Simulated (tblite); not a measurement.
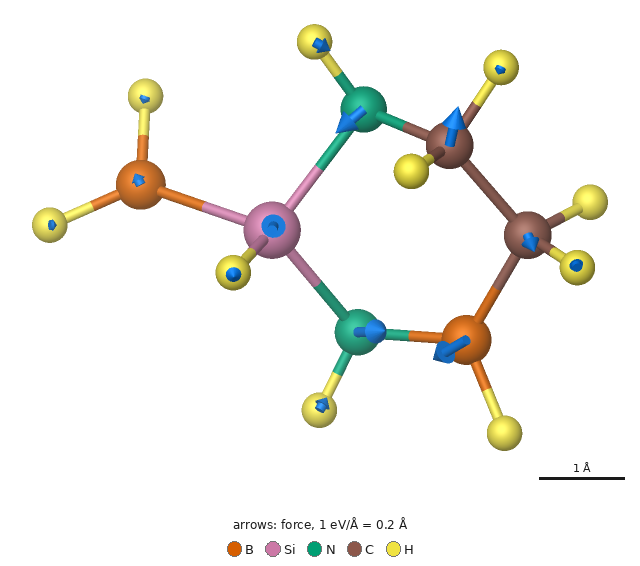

Starting geometry of C2H10B2N2Si with the computed forces as blue arrows. Style: ball-and-stick. Shown at a tilt.

Level of theory: tblite 0.8.0, GFN2-xTB geometry optimisation, gas phase. 

Is this structure relaxed? If not, where do the atoms go?

It isn't relaxed: the largest force vector, on an N atom, is 3.55 eV/Å. The final displacements have little in common with the starting forces (cosine between the two patterns 0.21). Over 138 geometry steps the energy falls by 1.186 eV. An H atom moves most after the best rigid fit: 1.43 Å. By element the largest moves are H 1.43 Å, N 0.78 Å, Si 0.29 Å, B 0.29 Å, C 0.15 Å. Near-neighbour distances that change, for instance: B–N 1.547 → 1.390 Å, N–Si 1.797 → 1.723 Å, H–Si 1.453 → 1.503 Å, N–Si 1.799 → 1.760 Å. Among the angles between lasting bonds that change: Si–N–B 103.5° → 126.9°, Si–N–C 104.9° → 120.7°, Si–N–H 107.8° → 118.6°. Among other motions, torsion angles change about B–Si by about 60°.

Run time: the GFN2-xTB geometry optimisation behind this (17 atoms in its input) took 1.6 s of wall time on one thread of Arm Neoverse N1, with a peak memory of 0.18 GiB. The host was shared with other jobs, which can slow a run.
